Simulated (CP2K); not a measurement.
# The F K edge of hexafluoroethane in the gas phase

The F K edge of one free molecule of hexafluoroethane (C₂F₆), computed by linear-response time-dependent DFT in CP2K (PBE with 45 % exact exchange, aug-cc-pVDZ basis) at a relaxed geometry; the core level is corrected by the GW2X method. Each line is drawn as a Gaussian of 0.4 eV full width. The dashed line marks the ionisation threshold.

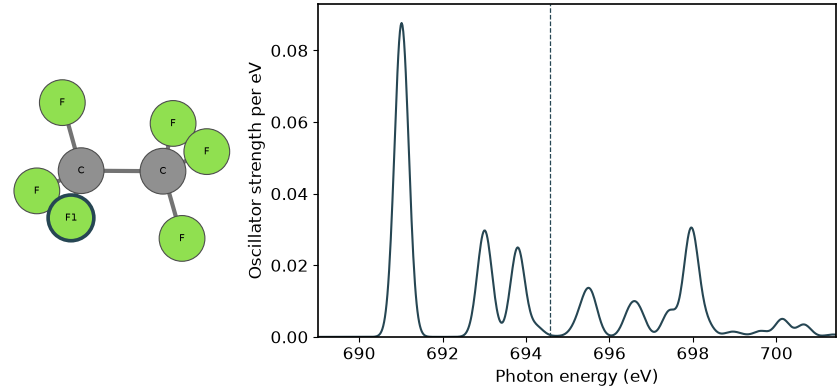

The first maximum lies at 691.0 eV, 3.6 eV below the threshold at 694.6 eV. F1 stands for six atoms with the same bonds; the curves are for one atom. Measured lines are widened by vibrations, which aren't included, and lines and thresholds may lie up to about 3 eV away. Above the threshold the continuum is cut into single lines by the finite basis, so their positions mean little.

Measured cost: 18 s on 2 threads of Arm Neoverse V2, shared host (CP2K, core-level spectrum, PBEh(45%), all-electron, C2F6, 8 atoms, basis aug-cc-pVDZ).
